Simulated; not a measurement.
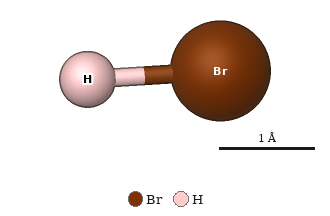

**Figure 1.** The structure as given in the input (ball-and-stick view, seen at a tilt).

## Geometry relaxation, with input and output: HBr

- system: HBr
- method: CAM-B3LYP/6-31G*, RKS

The geometry comes from this level: PBE0-D4/def2-TZVP.

## The input
```yaml
crystal:
  periodic: [false, false, false]
  atoms:
    - symbol: Br
      position_ang: [-0.603220, 0.217960, -0.305050]
    - symbol: H
      position_ang: [0.603220, -0.217960, 0.305050]
basis:
  gaussian:
    orbitals: 6-31G_st_-spherical.json
    fitting:
      mean_field: cc-pVQZ-jkfit.json
hamiltonian:
  xc: {name: CAM-B3LYP}
relax:
  f_tol: 0.002
```

Command:
```bash
dft run run.yaml --threads 1 --pin off --max-ram 3480MiB --events-out events.jsonl --progress --plain --runs-dir runs
```

## The program's output
```
The last accepted step is kept in runs//last_step.txt (removed where the run ends without a failure and the disk answers)
Functional definition: CAM-B3LYP
  name "CAM-B3LYP"
  parameter alpha = 0.19
  parameter beta = 0.46
  parameter omega = 0.33/bohr
  parameter ac = 0.81
  exchange = (1 - alpha - beta)*b88_x + beta*b88_x_sr(omega) + alpha*exact_x + beta*exact_x_lr(omega)
  correlation = (1 - ac)*vwn5_c + ac*lyp_c
269 factors; integrals over basis functions are off by at most 3.1e-2 eV
269 factors; integrals over basis functions are off by at most 4.8e-7 eV
mean field evaluation 1: about -70057.3057 eV, gradient 8.2e0 eV
mean field evaluation 2: about -70057.4864 eV, gradient 4.5e0 eV
mean field evaluation 4: about -70057.5490 eV, gradient 1.9e-1 eV
mean field evaluation 8: about -70057.5489 eV, gradient 5.9e-4 eV
mean field -70057.54888091 eV, -2574.5674346613 hartree, gradient 2.2e-5 eV, S^2 0.000000; 0 other end points of the search recorded, 0 dependent functions left out
the calculation of the forces begins
reference -70057.54895185 eV, -2574.5674372682 hartree; 18, 18 occupied and 16, 16 virtual orbitals, 269 factors
relax step   1: F+E_penalty+E_count = -70057.54888091 eV  Δ(F+E_penalty+E_count) = +0.000e0 eV  max|allowed force component| = 1.951e-1 eV/Å  Δτ_max = 0.0000 Å  (21 SCF iters, accepted)
these checks for a lower state are left out or cut short: starts, cluster_reference, orbital_swaps, neighbouring_geometries, increment
269 factors; integrals over basis functions are off by at most 3.1e-2 eV
269 factors; integrals over basis functions are off by at most 4.8e-7 eV
mean field evaluation 16: about -70057.5498 eV, gradient 1.9e-5 eV
mean field -70057.54983561 eV, -2574.5674697460 hartree, gradient 1.9e-5 eV, S^2 0.000000; 0 other end points of the search recorded, 0 dependent functions left out
the calculation of the forces begins
reference -70057.54990656 eV, -2574.5674723531 hartree; 18, 18 occupied and 16, 16 virtual orbitals, 269 factors
relax step   2: F+E_penalty+E_count = -70057.54983561 eV  Δ(F+E_penalty+E_count) = -9.547e-4 eV  max|allowed force component| = 3.088e-2 eV/Å  Δτ_max = 0.0036 Å  (22 SCF iters, accepted)
these checks for a lower state are left out or cut short: starts, cluster_reference, orbital_swaps, neighbouring_geometries, increment
269 factors; integrals over basis functions are off by at most 3.1e-2 eV
269 factors; integrals over basis functions are off by at most 4.8e-7 eV
mean field -70057.54986076 eV, -2574.5674706703 hartree, gradient 1.7e-5 eV, S^2 0.000000; 0 other end points of the search recorded, 0 dependent functions left out
the calculation of the forces begins
reference -70057.54993171 eV, -2574.5674732775 hartree; 18, 18 occupied and 16, 16 virtual orbitals, 269 factors
relax step   3: F+E_penalty+E_count = -70057.54986076 eV  Δ(F+E_penalty+E_count) = -2.515e-5 eV  max|allowed force component| = 2.170e-4 eV/Å  Δτ_max = 0.0007 Å  (16 SCF iters, accepted)
269 factors; integrals over basis functions are off by at most 3.1e-2 eV
269 factors; integrals over basis functions are off by at most 4.8e-7 eV
mean field evaluation 32: about -70057.5499 eV, gradient 6.0e-4 eV
```

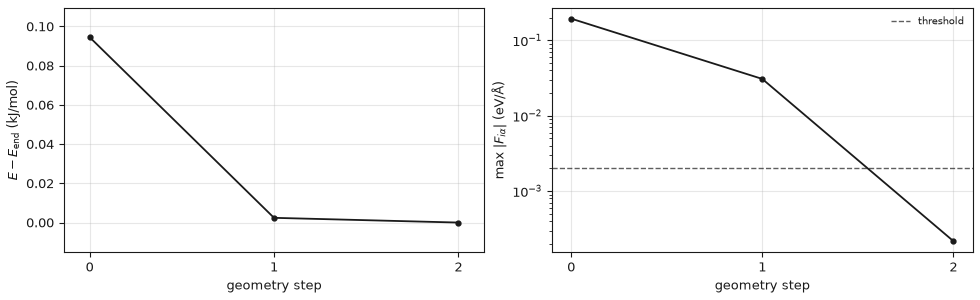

**Figure 2.** Progress of the relaxation, step by step (the first geometry is step 0 here and step 1 in the log). The largest moves after the best rigid fit, 0.004 Å, are those of Br1 and H2. Largest moves by element: Br 0.004 Å, H 0.004 Å. Among the contacts that change: Br1–H2 1.420 → 1.429 Å. Over 2 geometry steps the energy falls by 0.09 kJ/mol. Largest force component: 0.2 eV/Å at the start, 0.00022 eV/Å at the end. (Atoms are counted from 1 in the order of the input.)

```
mean field -70057.54986076 eV, -2574.5674706703 hartree, gradient 1.7e-5 eV, S^2 0.000000; 1 other end points of the search recorded, 0 dependent functions left out
the calculation of the forces begins
reference -70057.54993171 eV, -2574.5674732775 hartree; 18, 18 occupied and 16, 16 virtual orbitals, 269 factors
Total energy: -70057.54993171 eV, -2574.5674732775 hartree
Atom 0 at    -0.606865     0.219277    -0.306893 Å, force    -0.000217     0.000078    -0.000110 eV/Å
Atom 1 at     0.606865    -0.219277     0.306893 Å, force     0.000217    -0.000078     0.000110 eV/Å
Dipole moment:     0.201355    -0.072755     0.101826 e Å
```

## Trajectory as extended XYZ (Å, eV, eV/Å), 3 frames, from step=1 to step=3
```
2
Properties=species:S:1:pos:R:3:forces:R:3 step=1 energy=-70057.54888
Br   -0.6032    0.2180   -0.3050   -0.1951   0.0705  -0.0987
H     0.6032   -0.2180    0.3050    0.1951  -0.0705   0.0987
2
Properties=species:S:1:pos:R:3:forces:R:3 step=2 energy=-70057.54984
Br   -0.6063    0.2191   -0.3066   -0.0309   0.0112  -0.0156
H     0.6063   -0.2191    0.3066    0.0309  -0.0112   0.0156
2
Properties=species:S:1:pos:R:3:forces:R:3 step=3 energy=-70057.54986
Br   -0.6069    0.2193   -0.3069   -0.0002   0.0001  -0.0001
H     0.6069   -0.2193    0.3069    0.0002  -0.0001   0.0001
```

## Results in brief

| quantity | value |
| --- | --- |
| outcome | converged |
| total energy | −2574.567473 hartree |
| basis functions | 34 |
| largest force | 0.000 eV/Å |
| SCF solution under orbital rotations | stable |
| dipole moment | 1.14 D |
| hardware | 1 thread of Arm Neoverse V1, 24 GiB of memory available, shared host |
| wall time | 1.6 s |
| peak memory | 0.084 GiB |
